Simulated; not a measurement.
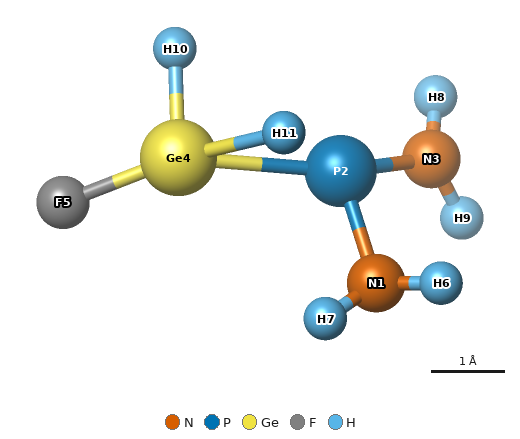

Fig. 1: The starting structure (ball-and-stick view, seen at a tilt; atoms are numbered from 1 in the order of the input). Sticks mark near contacts. Bond lengths as drawn: F–Ge 1.78 Å, Ge–H 1.57 to 1.83 Å, Ge–P 2.30 Å, H–N 1.01 to 1.02 Å and N–P 1.69 to 1.70 Å.

# Run report: GePN$_{2}$H$_{6}$F, molecular dynamics (part 1 of 4)

The run: molecular dynamics of GePN$_{2}$H$_{6}$F. Method and program: RKS PBE0-D4/def2-SVP.

It belongs to a series of runs on one base structure; here: dynamics from the highest image of the converged band. Figures and captions count atoms from 1; the log counts them from 0 in places.

### The input
```yaml
crystal:
  periodic: [false, false, false]
  atoms:
    - { symbol: "N", position_ang: [-1.250616, 0.72499, 0.685017] }
    - { symbol: P, position_ang: [0.278036, 0.117052, 0.238128] }
    - { symbol: "N", position_ang: [0.719144, -0.309595, 1.811086] }
    - { symbol: Ge, position_ang: [0.142574, -0.461877, -1.982424] }
    - { symbol: F, position_ang: [-0.598888, -1.649503, -3.078866] }
    - { symbol: H, position_ang: [-1.20141, 1.561434, 1.263953] }
    - { symbol: H, position_ang: [-1.879281, 0.870221, -0.099924] }
    - { symbol: H, position_ang: [1.634271, -0.717045, 1.964542] }
    - { symbol: H, position_ang: [0.016298, -0.550801, 2.504887] }
    - { symbol: H, position_ang: [1.671724, -0.790419, -2.074565] }
    - { symbol: H, position_ang: [0.533448, 1.148545, -1.211233] }
basis:
  gaussian: { orbitals: def2-SVP }
hamiltonian:
  xc: pbe0
  dispersion: d4
md:
  timestep: 0.5
  n_steps: 200
  ensemble: nve
  temperature: 100.0
  initial_velocities: maxwell_boltzmann
  seed: 7877
```

Run as:
```bash
dft run input.yaml --threads 2 --pin off --max-ram 3072MiB --backend cpu --events-out ev --progress --plain --runs-dir out
```

### Output
```
Engine: dft, aarch64-unknown-linux-gnu
Functional definition: PBE0
  parameter a = 0.25
  parameter kappa = 0.804
  parameter beta = 0.06672455060314922
  exchange = (1 - a)*pbe_x(kappa = kappa, mu = beta*pi^2/3) + a*exact_x
  correlation = pbe_c(beta = beta)
1300 factors; integrals over basis functions are off by at most 3.9e-4 eV
mean field evaluation 1: about -71561.0836 eV, gradient 6.8e1 eV
mean field evaluation 2: about -71546.7203 eV, gradient 1.1e2 eV
mean field evaluation 4: about -71569.6308 eV, gradient 5.0e0 eV
mean field evaluation 8: about -71569.6977 eV, gradient 9.9e-2 eV
mean field evaluation 16: about -71569.6977 eV, gradient 3.6e-5 eV
mean field -71569.69769497 eV, -2630.1378786069 hartree, gradient 4.3e-6 eV, S^2 0.000000; 0 other end points of the search recorded, 0 dependent functions left out
the calculation of the forces begins
reference -71569.69772418 eV, -2630.1378796801 hartree; 38, 38 occupied and 84, 84 virtual orbitals, 1300 factors
md step     0: t =     0.00 fs  T =   100.0 K  F+E_penalty+E_count = -71569.91546036 eV  E_kin = 0.116334 eV  conserved = -71569.79912636 eV  (30 SCF iters)
these checks for a lower state are left out or cut short: starts, cluster_reference, orbital_swaps, neighbouring_geometries, increment
1300 factors; integrals over basis functions are off by at most 3.9e-4 eV
mean field -71569.69541687 eV, -2630.1377948879 hartree, gradient 1.4e-5 eV, S^2 0.000000; 0 other end points of the search recorded, 0 dependent functions left out
the calculation of the forces begins
reference -71569.69544610 eV, -2630.1377959621 hartree; 38, 38 occupied and 84, 84 virtual orbitals, 1300 factors
md step     1: t =     0.50 fs  T =    98.0 K  F+E_penalty+E_count = -71569.91309166 eV  E_kin = 0.114002 eV  conserved = -71569.79908985 eV  (31 SCF iters)
[... from here on the SCF iterations and repeated set-up lines of each step are left out, up to the last step ...]
md step     2: t =     1.00 fs  T =    92.4 K  F+E_penalty+E_count = -71569.90653015 eV  E_kin = 0.107531 eV  conserved = -71569.79899942 eV  (31 SCF iters)
md step     3: t =     1.50 fs  T =    84.5 K  F+E_penalty+E_count = -71569.89718675 eV  E_kin = 0.098297 eV  conserved = -71569.79888949 eV  (25 SCF iters)
md step     4: t =     2.00 fs  T =    75.6 K  F+E_penalty+E_count = -71569.88679031 eV  E_kin = 0.087995 eV  conserved = -71569.79879506 eV  (26 SCF iters)
md step     5: t =     2.50 fs  T =    67.1 K  F+E_penalty+E_count = -71569.87683552 eV  E_kin = 0.078096 eV  conserved = -71569.79874001 eV  (26 SCF iters)
md step     6: t =     3.00 fs  T =    59.7 K  F+E_penalty+E_count = -71569.86820246 eV  E_kin = 0.069471 eV  conserved = -71569.79873113 eV  (25 SCF iters)
md step     7: t =     3.50 fs  T =    53.5 K  F+E_penalty+E_count = -71569.86104572 eV  E_kin = 0.062288 eV  conserved = -71569.79875797 eV  (27 SCF iters)
md step     8: t =     4.00 fs  T =    48.3 K  F+E_penalty+E_count = -71569.85496015 eV  E_kin = 0.056163 eV  conserved = -71569.79879701 eV  (26 SCF iters)
md step     9: t =     4.50 fs  T =    43.4 K  F+E_penalty+E_count = -71569.84935379 eV  E_kin = 0.050534 eV  conserved = -71569.79881993 eV  (27 SCF iters)
md step    10: t =     5.00 fs  T =    38.8 K  F+E_penalty+E_count = -71569.84389445 eV  E_kin = 0.045090 eV  conserved = -71569.79880445 eV  (27 SCF iters)
md step    11: t =     5.50 fs  T =    34.5 K  F+E_penalty+E_count = -71569.83885096 eV  E_kin = 0.040105 eV  conserved = -71569.79874619 eV  (27 SCF iters)
md step    12: t =     6.00 fs  T =    31.4 K  F+E_penalty+E_count = -71569.83514732 eV  E_kin = 0.036481 eV  conserved = -71569.79866582 eV  (27 SCF iters)
md step    13: t =     6.50 fs  T =    30.5 K  F+E_penalty+E_count = -71569.83403385 eV  E_kin = 0.035431 eV  conserved = -71569.79860319 eV  (25 SCF iters)
md step    14: t =     7.00 fs  T =    32.6 K  F+E_penalty+E_count = -71569.83646931 eV  E_kin = 0.037871 eV  conserved = -71569.79859834 eV  (25 SCF iters)
md step    15: t =     7.50 fs  T =    37.7 K  F+E_penalty+E_count = -71569.84251078 eV  E_kin = 0.043843 eV  conserved = -71569.79866733 eV  (26 SCF iters)
md step    16: t =     8.00 fs  T =    44.9 K  F+E_penalty+E_count = -71569.85107258 eV  E_kin = 0.052282 eV  conserved = -71569.79879068 eV  (25 SCF iters)
md step    17: t =     8.50 fs  T =    52.7 K  F+E_penalty+E_count = -71569.86023040 eV  E_kin = 0.061308 eV  conserved = -71569.79892217 eV  (25 SCF iters)
md step    18: t =     9.00 fs  T =    59.2 K  F+E_penalty+E_count = -71569.86792689 eV  E_kin = 0.068912 eV  conserved = -71569.79901441 eV  (25 SCF iters)
md step    19: t =     9.50 fs  T =    63.3 K  F+E_penalty+E_count = -71569.87270322 eV  E_kin = 0.073662 eV  conserved = -71569.79904137 eV  (25 SCF iters)
md step    20: t =    10.00 fs  T =    64.6 K  F+E_penalty+E_count = -71569.87411039 eV  E_kin = 0.075104 eV  conserved = -71569.79900642 eV  (25 SCF iters)
md step    21: t =    10.50 fs  T =    63.4 K  F+E_penalty+E_count = -71569.87266952 eV  E_kin = 0.073734 eV  conserved = -71569.79893516 eV  (25 SCF iters)
md step    22: t =    11.00 fs  T =    60.7 K  F+E_penalty+E_count = -71569.86948062 eV  E_kin = 0.070619 eV  conserved = -71569.79886129 eV  (30 SCF iters)
md step    23: t =    11.50 fs  T =    57.5 K  F+E_penalty+E_count = -71569.86569665 eV  E_kin = 0.066884 eV  conserved = -71569.79881300 eV  (26 SCF iters)
md step    24: t =    12.00 fs  T =    54.4 K  F+E_penalty+E_count = -71569.86207736 eV  E_kin = 0.063273 eV  conserved = -71569.79880432 eV  (25 SCF iters)
md step    25: t =    12.50 fs  T =    51.5 K  F+E_penalty+E_count = -71569.85876488 eV  E_kin = 0.059933 eV  conserved = -71569.79883202 eV  (24 SCF iters)
md step    26: t =    13.00 fs  T =    48.5 K  F+E_penalty+E_count = -71569.85533467 eV  E_kin = 0.056457 eV  conserved = -71569.79887742 eV  (26 SCF iters)
md step    27: t =    13.50 fs  T =    44.9 K  F+E_penalty+E_count = -71569.85109327 eV  E_kin = 0.052181 eV  conserved = -71569.79891216 eV  (26 SCF iters)
md step    28: t =    14.00 fs  T =    40.1 K  F+E_penalty+E_count = -71569.84552338 eV  E_kin = 0.046614 eV  conserved = -71569.79890893 eV  (26 SCF iters)
md step    29: t =    14.50 fs  T =    34.3 K  F+E_penalty+E_count = -71569.83871079 eV  E_kin = 0.039858 eV  conserved = -71569.79885325 eV  (26 SCF iters)
md step    30: t =    15.00 fs  T =    28.2 K  F+E_penalty+E_count = -71569.83155758 eV  E_kin = 0.032803 eV  conserved = -71569.79875442 eV  (26 SCF iters)
md step    31: t =    15.50 fs  T =    23.2 K  F+E_penalty+E_count = -71569.82562247 eV  E_kin = 0.026975 eV  conserved = -71569.79864708 eV  (27 SCF iters)
md step    32: t =    16.00 fs  T =    20.6 K  F+E_penalty+E_count = -71569.82258048 eV  E_kin = 0.024004 eV  conserved = -71569.79857668 eV  (25 SCF iters)
md step    33: t =    16.50 fs  T =    21.4 K  F+E_penalty+E_count = -71569.82352329 eV  E_kin = 0.024948 eV  conserved = -71569.79857512 eV  (25 SCF iters)
md step    34: t =    17.00 fs  T =    25.6 K  F+E_penalty+E_count = -71569.82847138 eV  E_kin = 0.029829 eV  conserved = -71569.79864247 eV  (25 SCF iters)
md step    35: t =    17.50 fs  T =    32.4 K  F+E_penalty+E_count = -71569.83638267 eV  E_kin = 0.037637 eV  conserved = -71569.79874554 eV  (26 SCF iters)
md step    36: t =    18.00 fs  T =    40.2 K  F+E_penalty+E_count = -71569.84565373 eV  E_kin = 0.046814 eV  conserved = -71569.79884009 eV  (27 SCF iters)
md step    37: t =    18.50 fs  T =    48.1 K  F+E_penalty+E_count = -71569.85480145 eV  E_kin = 0.055907 eV  conserved = -71569.79889441 eV  (26 SCF iters)
md step    38: t =    19.00 fs  T =    55.1 K  F+E_penalty+E_count = -71569.86295953 eV  E_kin = 0.064058 eV  conserved = -71569.79890202 eV  (26 SCF iters)
md step    39: t =    19.50 fs  T =    61.1 K  F+E_penalty+E_count = -71569.86999350 eV  E_kin = 0.071116 eV  conserved = -71569.79887775 eV  (26 SCF iters)
md step    40: t =    20.00 fs  T =    66.6 K  F+E_penalty+E_count = -71569.87627897 eV  E_kin = 0.077433 eV  conserved = -71569.79884615 eV  (26 SCF iters)
md step    41: t =    20.50 fs  T =    71.8 K  F+E_penalty+E_count = -71569.88232088 eV  E_kin = 0.083492 eV  conserved = -71569.79882913 eV  (26 SCF iters)
md step    42: t =    21.00 fs  T =    77.0 K  F+E_penalty+E_count = -71569.88840048 eV  E_kin = 0.089561 eV  conserved = -71569.79883954 eV  (26 SCF iters)
md step    43: t =    21.50 fs  T =    82.1 K  F+E_penalty+E_count = -71569.89436683 eV  E_kin = 0.095489 eV  conserved = -71569.79887806 eV  (26 SCF iters)
md step    44: t =    22.00 fs  T =    86.6 K  F+E_penalty+E_count = -71569.89962213 eV  E_kin = 0.100689 eV  conserved = -71569.79893362 eV  (27 SCF iters)
md step    45: t =    22.50 fs  T =    89.7 K  F+E_penalty+E_count = -71569.90329459 eV  E_kin = 0.104308 eV  conserved = -71569.79898683 eV  (31 SCF iters)
md step    46: t =    23.00 fs  T =    90.7 K  F+E_penalty+E_count = -71569.90454965 eV  E_kin = 0.105534 eV  conserved = -71569.79901527 eV  (32 SCF iters)
md step    47: t =    23.50 fs  T =    89.4 K  F+E_penalty+E_count = -71569.90295000 eV  E_kin = 0.103950 eV  conserved = -71569.79899970 eV  (32 SCF iters)
md step    48: t =    24.00 fs  T =    85.8 K  F+E_penalty+E_count = -71569.89874495 eV  E_kin = 0.099810 eV  conserved = -71569.79893531 eV  (32 SCF iters)
md step    49: t =    24.50 fs  T =    80.9 K  F+E_penalty+E_count = -71569.89294688 eV  E_kin = 0.094112 eV  conserved = -71569.79883518 eV  (32 SCF iters)
md step    50: t =    25.00 fs  T =    76.0 K  F+E_penalty+E_count = -71569.88712218 eV  E_kin = 0.088394 eV  conserved = -71569.79872844 eV  (27 SCF iters)
md step    51: t =    25.50 fs  T =    72.5 K  F+E_penalty+E_count = -71569.88294053 eV  E_kin = 0.084293 eV  conserved = -71569.79864727 eV  (27 SCF iters)
md step    52: t =    26.00 fs  T =    71.4 K  F+E_penalty+E_count = -71569.88167779 eV  E_kin = 0.083066 eV  conserved = -71569.79861169 eV  (27 SCF iters)
md step    53: t =    26.50 fs  T =    73.3 K  F+E_penalty+E_count = -71569.88391298 eV  E_kin = 0.085295 eV  conserved = -71569.79861832 eV  (26 SCF iters)
md step    54: t =    27.00 fs  T =    78.2 K  F+E_penalty+E_count = -71569.88956543 eV  E_kin = 0.090918 eV  conserved = -71569.79864717 eV  (26 SCF iters)
md step    55: t =    27.50 fs  T =    85.6 K  F+E_penalty+E_count = -71569.89820000 eV  E_kin = 0.099526 eV  conserved = -71569.79867382 eV  (26 SCF iters)
md step    56: t =    28.00 fs  T =    95.2 K  F+E_penalty+E_count = -71569.90940013 eV  E_kin = 0.110717 eV  conserved = -71569.79868351 eV  (31 SCF iters)
md step    57: t =    28.50 fs  T =   106.9 K  F+E_penalty+E_count = -71569.92300527 eV  E_kin = 0.124330 eV  conserved = -71569.79867513 eV  (31 SCF iters)
md step    58: t =    29.00 fs  T =   120.8 K  F+E_penalty+E_count = -71569.93913617 eV  E_kin = 0.140478 eV  conserved = -71569.79865859 eV  (31 SCF iters)
md step    59: t =    29.50 fs  T =   137.0 K  F+E_penalty+E_count = -71569.95804701 eV  E_kin = 0.159399 eV  conserved = -71569.79864806 eV  (31 SCF iters)
md step    60: t =    30.00 fs  T =   155.8 K  F+E_penalty+E_count = -71569.97990519 eV  E_kin = 0.181249 eV  conserved = -71569.79865583 eV  (31 SCF iters)
md step    61: t =    30.50 fs  T =   177.0 K  F+E_penalty+E_count = -71570.00459840 eV  E_kin = 0.205911 eV  conserved = -71569.79868761 eV  (31 SCF iters)
md step    62: t =    31.00 fs  T =   200.2 K  F+E_penalty+E_count = -71570.03164376 eV  E_kin = 0.232903 eV  conserved = -71569.79874032 eV  (31 SCF iters)
md step    63: t =    31.50 fs  T =   224.7 K  F+E_penalty+E_count = -71570.06023628 eV  E_kin = 0.261434 eV  conserved = -71569.79880229 eV  (31 SCF iters)
md step    64: t =    32.00 fs  T =   249.8 K  F+E_penalty+E_count = -71570.08943188 eV  E_kin = 0.290575 eV  conserved = -71569.79885651 eV  (32 SCF iters)
md step    65: t =    32.50 fs  T =   274.7 K  F+E_penalty+E_count = -71570.11841356 eV  E_kin = 0.319527 eV  conserved = -71569.79888624 eV  (32 SCF iters, 3 dispersion substeps)
md step    66: t =    33.00 fs  T =   299.0 K  F+E_penalty+E_count = -71570.14674840 eV  E_kin = 0.347866 eV  conserved = -71569.79888283 eV  (29 SCF iters, 3 dispersion substeps)
md step    67: t =    33.50 fs  T =   322.9 K  F+E_penalty+E_count = -71570.17452641 eV  E_kin = 0.375676 eV  conserved = -71569.79884997 eV  (32 SCF iters, 3 dispersion substeps)
md step    68: t =    34.00 fs  T =   346.8 K  F+E_penalty+E_count = -71570.20230205 eV  E_kin = 0.403498 eV  conserved = -71569.79880395 eV  (33 SCF iters, 3 dispersion substeps)
md step    69: t =    34.50 fs  T =   371.4 K  F+E_penalty+E_count = -71570.23084457 eV  E_kin = 0.432078 eV  conserved = -71569.79876625 eV  (32 SCF iters, 3 dispersion substeps)
md step    70: t =    35.00 fs  T =   397.2 K  F+E_penalty+E_count = -71570.26081449 eV  E_kin = 0.462062 eV  conserved = -71569.79875227 eV  (31 SCF iters, 3 dispersion substeps)
md step    71: t =    35.50 fs  T =   424.4 K  F+E_penalty+E_count = -71570.29253828 eV  E_kin = 0.493776 eV  conserved = -71569.79876214 eV  (31 SCF iters, 3 dispersion substeps)
md step    72: t =    36.00 fs  T =   453.2 K  F+E_penalty+E_count = -71570.32600007 eV  E_kin = 0.527216 eV  conserved = -71569.79878388 eV  (33 SCF iters, 3 dispersion substeps)
md step    73: t =    36.50 fs  T =   483.3 K  F+E_penalty+E_count = -71570.36101273 eV  E_kin = 0.562208 eV  conserved = -71569.79880426 eV  (32 SCF iters, 3 dispersion substeps)
md step    74: t =    37.00 fs  T =   514.6 K  F+E_penalty+E_count = -71570.39741467 eV  E_kin = 0.598597 eV  conserved = -71569.79881804 eV  (32 SCF iters, 3 dispersion substeps)
md step    75: t =    37.50 fs  T =   547.0 K  F+E_penalty+E_count = -71570.43514991 eV  E_kin = 0.636320 eV  conserved = -71569.79882980 eV  (32 SCF iters, 3 dispersion substeps)
md step    76: t =    38.00 fs  T =   580.5 K  F+E_penalty+E_count = -71570.47419912 eV  E_kin = 0.675350 eV  conserved = -71569.79884926 eV  (33 SCF iters, 3 dispersion substeps)
md step    77: t =    38.50 fs  T =   615.1 K  F+E_penalty+E_count = -71570.51443128 eV  E_kin = 0.715548 eV  conserved = -71569.79888358 eV  (31 SCF iters, 3 dispersion substeps)
md step    78: t =    39.00 fs  T =   650.3 K  F+E_penalty+E_count = -71570.55547837 eV  E_kin = 0.756540 eV  conserved = -71569.79893819 eV  (31 SCF iters, 3 dispersion substeps)
md step    79: t =    39.50 fs  T =   685.7 K  F+E_penalty+E_count = -71570.59667485 eV  E_kin = 0.797665 eV  conserved = -71569.79900988 eV  (31 SCF iters, 3 dispersion substeps)
md step    80: t =    40.00 fs  T =   720.3 K  F+E_penalty+E_count = -71570.63709458 eV  E_kin = 0.838001 eV  conserved = -71569.79909317 eV  (31 SCF iters, 3 dispersion substeps)
md step    81: t =    40.50 fs  T =   753.4 K  F+E_penalty+E_count = -71570.67564355 eV  E_kin = 0.876466 eV  conserved = -71569.79917779 eV  (31 SCF iters, 3 dispersion substeps)
md step    82: t =    41.00 fs  T =   783.9 K  F+E_penalty+E_count = -71570.71119437 eV  E_kin = 0.911939 eV  conserved = -71569.79925565 eV  (30 SCF iters, 3 dispersion substeps)
md step    83: t =    41.50 fs  T =   810.9 K  F+E_penalty+E_count = -71570.74271349 eV  E_kin = 0.943393 eV  conserved = -71569.79932063 eV  (31 SCF iters, 3 dispersion substeps)
md step    84: t =    42.00 fs  T =   833.8 K  F+E_penalty+E_count = -71570.76935865 eV  E_kin = 0.969989 eV  conserved = -71569.79936934 eV  (30 SCF iters, 3 dispersion substeps)
md step    85: t =    42.50 fs  T =   852.0 K  F+E_penalty+E_count = -71570.79051970 eV  E_kin = 0.991116 eV  conserved = -71569.79940357 eV  (28 SCF iters, 3 dispersion substeps)
md step    86: t =    43.00 fs  T =   865.1 K  F+E_penalty+E_count = -71570.80578915 eV  E_kin = 1.006361 eV  conserved = -71569.79942785 eV  (30 SCF iters, 3 dispersion substeps)
md step    87: t =    43.50 fs  T =   872.9 K  F+E_penalty+E_count = -71570.81489306 eV  E_kin = 1.015447 eV  conserved = -71569.79944565 eV  (30 SCF iters, 3 dispersion substeps)
md step    88: t =    44.00 fs  T =   875.2 K  F+E_penalty+E_count = -71570.81764018 eV  E_kin = 1.018184 eV  conserved = -71569.79945654 eV  (31 SCF iters, 3 dispersion substeps)
md step    89: t =    44.50 fs  T =   872.0 K  F+E_penalty+E_count = -71570.81394048 eV  E_kin = 1.014487 eV  conserved = -71569.79945390 eV  (30 SCF iters, 3 dispersion substeps)
md step    90: t =    45.00 fs  T =   863.4 K  F+E_penalty+E_count = -71570.80390519 eV  E_kin = 1.004474 eV  conserved = -71569.79943105 eV  (30 SCF iters, 3 dispersion substeps)
md step    91: t =    45.50 fs  T =   849.8 K  F+E_penalty+E_count = -71570.78795761 eV  E_kin = 0.988573 eV  conserved = -71569.79938499 eV  (31 SCF iters, 3 dispersion substeps)
md step    92: t =    46.00 fs  T =   831.7 K  F+E_penalty+E_count = -71570.76687617 eV  E_kin = 0.967555 eV  conserved = -71569.79932068 eV  (31 SCF iters, 3 dispersion substeps)
md step    93: t =    46.50 fs  T =   810.1 K  F+E_penalty+E_count = -71570.74172280 eV  E_kin = 0.942475 eV  conserved = -71569.79924776 eV  (31 SCF iters, 3 dispersion substeps)
md step    94: t =    47.00 fs  T =   786.1 K  F+E_penalty+E_count = -71570.71369406 eV  E_kin = 0.914518 eV  conserved = -71569.79917580 eV  (31 SCF iters, 3 dispersion substeps)
md step    95: t =    47.50 fs  T =   760.6 K  F+E_penalty+E_count = -71570.68397092 eV  E_kin = 0.884860 eV  conserved = -71569.79911053 eV  (31 SCF iters, 3 dispersion substeps)
md step    96: t =    48.00 fs  T =   734.6 K  F+E_penalty+E_count = -71570.65362320 eV  E_kin = 0.854569 eV  conserved = -71569.79905376 eV  (31 SCF iters, 3 dispersion substeps)
md step    97: t =    48.50 fs  T =   708.8 K  F+E_penalty+E_count = -71570.62357283 eV  E_kin = 0.824567 eV  conserved = -71569.79900557 eV  (31 SCF iters, 3 dispersion substeps)
md step    98: t =    49.00 fs  T =   683.9 K  F+E_penalty+E_count = -71570.59458569 eV  E_kin = 0.795620 eV  conserved = -71569.79896522 eV  (31 SCF iters, 3 dispersion substeps)
md step    99: t =    49.50 fs  T =   660.5 K  F+E_penalty+E_count = -71570.56727286 eV  E_kin = 0.768338 eV  conserved = -71569.79893507 eV  (30 SCF iters, 3 dispersion substeps)
md step   100: t =    50.00 fs  T =   638.8 K  F+E_penalty+E_count = -71570.54208339 eV  E_kin = 0.743170 eV  conserved = -71569.79891360 eV  (30 SCF iters, 3 dispersion substeps)
md step   101: t =    50.50 fs  T =   619.3 K  F+E_penalty+E_count = -71570.51931955 eV  E_kin = 0.720421 eV  conserved = -71569.79889888 eV  (31 SCF iters, 3 dispersion substeps)
md step   102: t =    51.00 fs  T =   602.0 K  F+E_penalty+E_count = -71570.49916877 eV  E_kin = 0.700281 eV  conserved = -71569.79888745 eV  (30 SCF iters, 3 dispersion substeps)
md step   103: t =    51.50 fs  T =   587.0 K  F+E_penalty+E_count = -71570.48175858 eV  E_kin = 0.682883 eV  conserved = -71569.79887534 eV  (30 SCF iters, 3 dispersion substeps)
md step   104: t =    52.00 fs  T =   574.5 K  F+E_penalty+E_count = -71570.46722212 eV  E_kin = 0.668364 eV  conserved = -71569.79885858 eV  (28 SCF iters, 3 dispersion substeps)
```

Run time: the PBE0-D4/def2-SVP dynamics run behind this (11 atoms in its input) took 13 min of wall time on 2 threads of Arm Neoverse V1, with a peak memory of 0.32 GiB. The host was shared, and the program was a development build.
